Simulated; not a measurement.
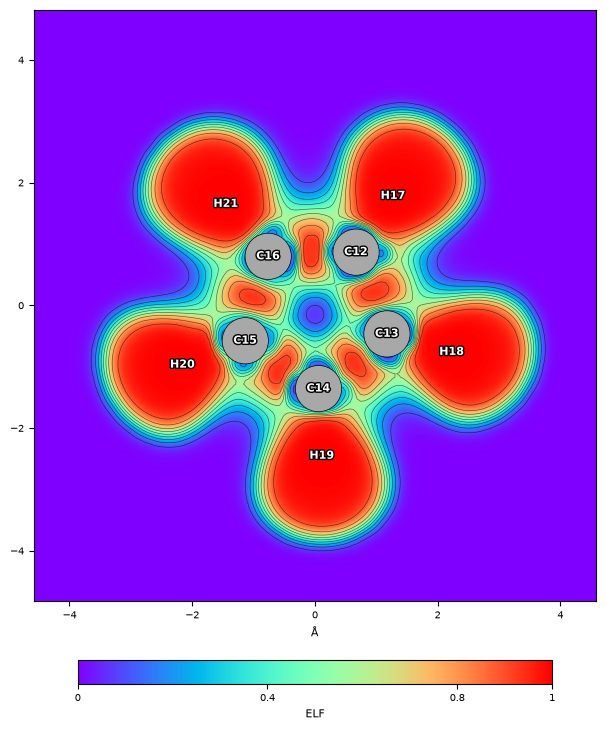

Figure 1: C₁₂H₁₀HfN₂ (HfCp2(CN)2). ELF on the plane of atoms C15, C14 and H19. Grey discs cover the atomic cores.

Geometry: PBE-D4/def2-SVP; core potentials replace the inner electrons of Hf.

Level of theory: RKS PBE0-D4/def2-TZVP.

Input

```
crystal:
  periodic: [false, false, false]
  atoms:
    - {symbol: Hf, position_ang: [0.409577, 0.000308, 0.001988]}
    - {symbol: C, position_ang: [-1.554257, 0.177948, 1.552732]}
    - {symbol: C, position_ang: [-0.638627, 1.193754, 1.953226]}
    - {symbol: C, position_ang: [0.532047, 0.554460, 2.469434]}
    - {symbol: C, position_ang: [0.341055, -0.853609, 2.382919]}
    - {symbol: C, position_ang: [-0.943152, -1.089753, 1.799939]}
    - {symbol: H, position_ang: [-2.556665, 0.340647, 1.138615]}
    - {symbol: H, position_ang: [-0.794969, 2.277263, 1.877194]}
    - {symbol: H, position_ang: [1.425045, 1.065917, 2.847797]}
    - {symbol: H, position_ang: [1.056826, -1.623854, 2.691454]}
    - {symbol: H, position_ang: [-1.386046, -2.074004, 1.600406]}
    - {symbol: C, position_ang: [-1.398057, -0.628412, -1.597094]}
    - {symbol: C, position_ang: [-0.207546, -1.183269, -2.148645]}
    - {symbol: C, position_ang: [0.649723, -0.104224, -2.521890]}
    - {symbol: C, position_ang: [-0.021230, 1.119323, -2.228684]}
    - {symbol: C, position_ang: [-1.281304, 0.799888, -1.641410]}
    - {symbol: H, position_ang: [-2.262965, -1.195409, -1.230901]}
    - {symbol: H, position_ang: [0.024568, -2.249936, -2.249356]}
    - {symbol: H, position_ang: [1.657374, -0.201963, -2.944863]}
    - {symbol: H, position_ang: [0.373375, 2.126604, -2.403573]}
    - {symbol: H, position_ang: [-2.040967, 1.522206, -1.317167]}
    - {symbol: C, position_ang: [1.779636, 1.766923, 0.011695]}
    - {symbol: N, position_ang: [2.512825, 2.691437, 0.027003]}
    - {symbol: C, position_ang: [1.791901, -1.756778, -0.020679]}
    - {symbol: N, position_ang: [2.531822, -2.675437, -0.050170]}
basis:
  gaussian: {orbitals: def2-TZVP, fitting: {mean_field: def2-universal-jkfit}, initial_orbitals: start.molden}
hamiltonian: {xc: pbe0, dispersion: d4}
scf: {omitted_lower_state_checks: [starts]}
output: {orbitals: {seedname: orbitals}}
```

Launched as:

```sh
dft run in.yaml --threads 2 --pin off --events-out ev --progress --plain --max-ram 22528MiB --backend cuda --devices 0, --max-vram 18GiB
```

Q: Read the bonding off the picture.

A: Atoms in the plane: C and H. C–C (1.42 Å): the ELF peaks at about 0.95 between the atoms (a covalent bond). C–H (1.10 Å): the ELF climbs to about 1 towards the hydrogen, as it does in any bond to H; an ordinary covalent bond to hydrogen.

Timing: the PBE0-D4/def2-TZVP single point behind this (25 atoms in its input) took 2.6 s (wall time) on one NVIDIA H100 GPU, with 2 threads of AMD EPYC 7R13. The host and GPU were shared with other jobs. The program was a development build.
